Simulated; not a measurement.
B$_{2}$H$_{4}$S: several calculations on one system

**1. Relaxation**

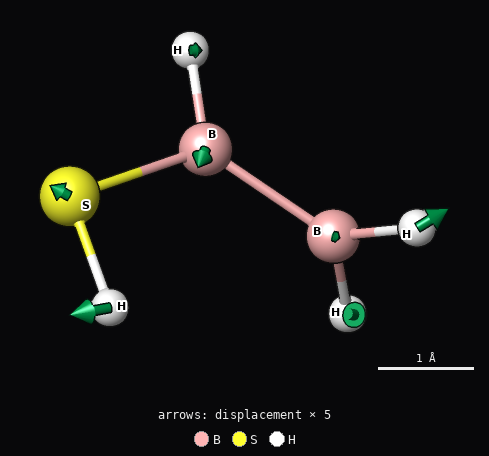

A relaxation of B$_{2}$H$_{4}$S. The starting structure is drawn; green arrows show the displacements, 5 times their true length. The two geometries are superimposed by the best rigid fit.

A ball-and-stick model, seen at a tilt.

The run was meant to prepare an end point of a later path (torsion) calculation, from a guessed geometry; whether the relaxed structure still is that end point isn't judged here.

Method: RKS LDA/def2-SVP. Set-up: no spin polarisation; force threshold 0.015 eV/Å; at most 40 steps.

### Which element moves most?

Hydrogen: up to 0.099 Å, against 0.053 Å for boron.

### Describe the change and its energy.

The energy falls by 10.4 kJ/mol in 8 accepted moves (9 points after the start). The largest force component goes from 1 to 0.0078 eV/Å. The line search rejected the trial step at point 7 of the run, counted from 0. The largest move after the best rigid fit is that of an H atom, 0.099 Å. Largest moves by element: H 0.099 Å, B 0.053 Å, S 0.050 Å. Among the contacts that change: B–H 1.174 → 1.224 Å, H–S 1.334 → 1.370 Å, B–B 1.630 → 1.640 Å, B–S 1.776 → 1.769 Å. Among the angles between lasting bonds that change: B–B–H 125.7° → 121.1°, B–B–S 122.6° → 127.1°.

**2. Relaxation**

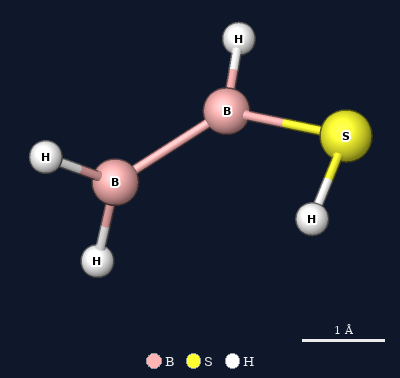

This is the input geometry for a relaxation of B2H4S. The picture is a ball-and-stick view, seen from a free direction.

The run was meant to prepare an end point of a later path (torsion) calculation, from a guessed geometry; whether the relaxed structure still is that end point isn't judged here.

Computed with an electronic-structure code, RKS LDA/def2-SVP.

Input file:
```yaml
crystal:
  periodic: [false, false, false]
  atoms:
    - { symbol: B, position_ang: [-0.63714, 0.5642, -0.65019] }
    - { symbol: B, position_ang: [-0.05999, 0.0141, 0.77191] }
    - { symbol: S, position_ang: [-0.73808, 0.50938, 2.33635] }
    - { symbol: H, position_ang: [-1.48611, 0.01105, -1.24223] }
    - { symbol: H, position_ang: [-0.215, 1.52479, -1.17549] }
    - { symbol: H, position_ang: [0.83274, -0.73898, 0.90449] }
    - { symbol: H, position_ang: [-1.70371, 1.33307, 1.92612] }
basis:
  gaussian: { orbitals: def2-SVP }
hamiltonian:
  xc: lda
relax:
  f_tol: 0.015
  max_steps: 40
```

Command:
```bash
dft run input.yaml --threads 1 --pin off --max-ram 2048MiB --backend cpu --events-out ev --progress --plain --runs-dir out
```

> What does the optimiser find from here?

The largest move after the best rigid fit is that of H7, 0.089 Å. By element the largest moves are H 0.089 Å, B 0.047 Å, S 0.044 Å. Among the contacts that change: B1–H4 1.174 → 1.224 Å, B2–H6 1.175 → 1.225 Å, S3–H7 1.334 → 1.370 Å, B1–B2 1.630 → 1.639 Å. Among the angles between lasting bonds that change: B1–B2–H6 125.7° → 121.2°, B1–B2–S3 122.6° → 127.1°. Over 7 accepted moves (8 points after the start) the energy falls by 0.109 eV. The largest force component goes from 1.1 to 0.005 eV/Å. The line search rejected the trial step at point 7 of the run, counted from 0. Cost: 10 s on 1 thread of Intel(R) Xeon(R) Platinum 8259CL CPU @ 2.50GHz (Skylake/Cascade Lake), on a shared host, peak memory 0.13 GiB.

History of the run:

```csv
step,"E − E(0), eV","largest force component, eV/Å",note
0,0.0000,1.0712,
1,-0.0917,0.3634,
2,-0.1045,0.1848,
3,-0.1076,0.0442,
4,-0.1078,0.0347,
5,-0.1082,0.0339,
6,-0.1091,0.0188,
7,-0.1001,0.4261,rejected
8,-0.1092,0.0050,
```

Final geometry:

```xyz
7

B    -0.6283    0.5565   -0.6724
B    -0.0942    0.0416    0.7894
S    -0.7270    0.4979    2.3773
H    -1.4988   -0.0392   -1.2940
H    -0.1689    1.5510   -1.2193
H     0.8402   -0.7448    0.8819
H    -1.7303    1.3546    2.0081
```

After the run, drawn alike:

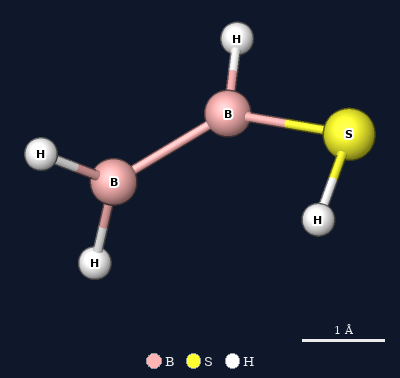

**3. Path**

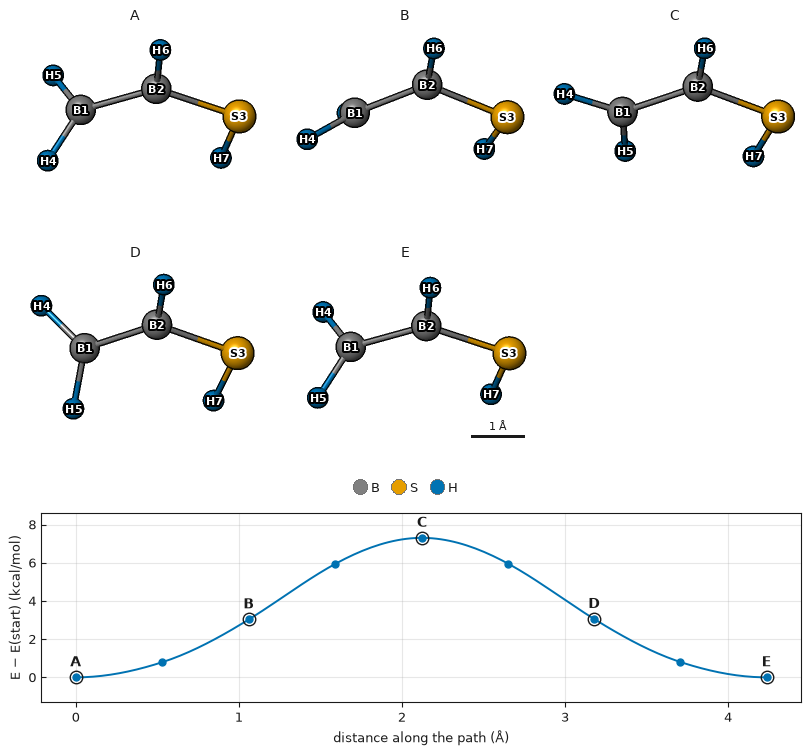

NEB run on B₂H₄S. Images are numbered from 0 (start) to 8 (end). Frames A to E are images 0, 2, 4, 6, 8. The picture is a ball-and-stick view, seen from a free direction.

Theory: RKS LDA/def2-SVP. Set-up: 7 movable images; climbing image; force threshold 0.05 eV/Å; iteration limit 60; starting path through a guess of the saddle point.

> Read off the barrier and say what moves.

The two ends have the same energy, and the highest point, image 4, lies 7.3 kcal/mol above the start. The motion is a rotation about the B1–B2 bond by about 180°. No bond forms or breaks between the ends. Among the angles between lasting bonds that change up to the highest image: B1–B2–S3 127.1° → 119.6°, B1–B2–H6 121.1° → 128.0°. The band converged in 7 iterations, with a climbing image at the top. At the top, the vibrational analysis gives one imaginary mode (302i cm⁻¹), as a transition state must have.

Cost: 57 s on 1 thread of Intel(R) Xeon(R) Platinum 8259CL CPU @ 2.50GHz (Skylake/Cascade Lake) (shared host), peak memory 0.13 GiB.
